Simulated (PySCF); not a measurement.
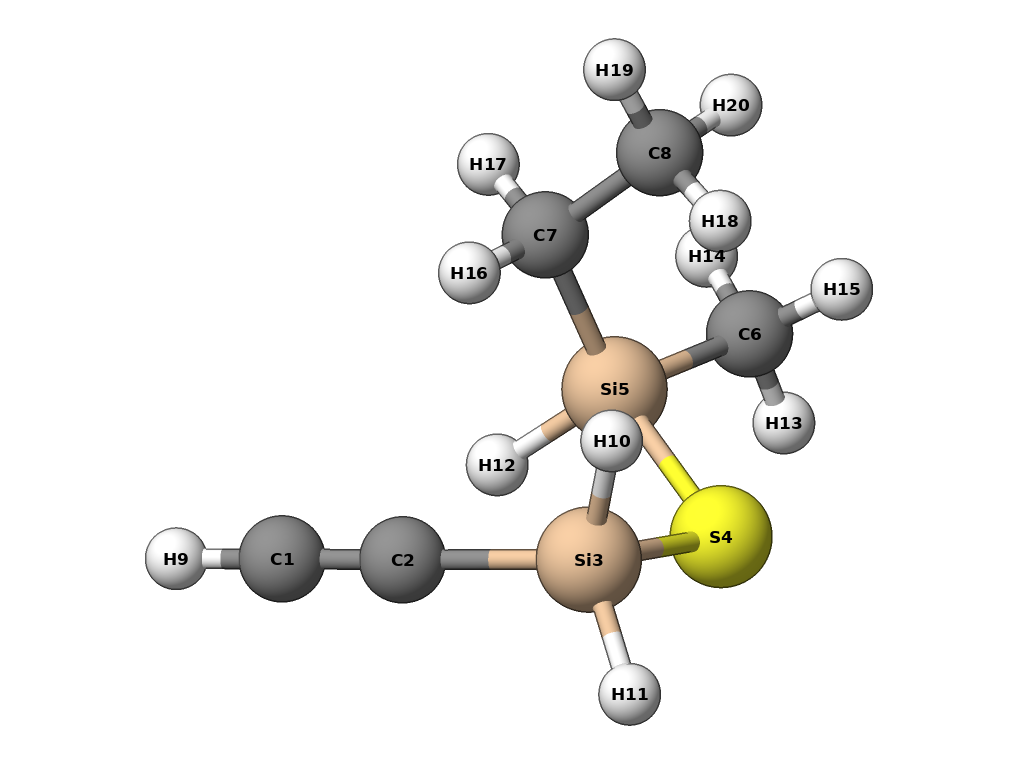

Every bond is drawn as one stick. Computed geometry: GFN2-xTB optimisation. No frequency run is at hand to confirm it as a minimum. Level of theory: PBE0/pcSseg-1 (PySCF 2.14.0).

Question. Which bond between heavy atoms has the highest Mayer bond order?

Answer. C1–C2, 2.54, at a length of 1.202 Å.

List the Mayer bond orders of C1–C2, C2–Si3, Si3–S4, S4–Si5, Si5–C6, Si5–C7, C7–C8 (bonds between heavy atoms, one of each equivalent set).

| bond | Mayer order | length (Å) |
| --- | --- | --- |
| C1–C2 | 2.54 | 1.202 |
| C2–Si3 | 0.91 | 1.848 |
| Si3–S4 | 0.96 | 2.156 |
| S4–Si5 | 0.92 | 2.163 |
| Si5–C6 | 0.97 | 1.895 |
| Si5–C7 | 0.91 | 1.906 |
| C7–C8 | 1.05 | 1.526 |

The geometry is semi-empirical. Around Si such bond lengths and angles can be off by a tenth of an ångström or more and by several degrees, and values that hang on the shape move with them.

The PBE0/pcSseg-1 NMR shielding run behind this (20 atoms in its input) took 93 s of wall time on one thread of Arm Neoverse N1, with a peak memory of 0.94 GiB. The host was shared with other jobs.
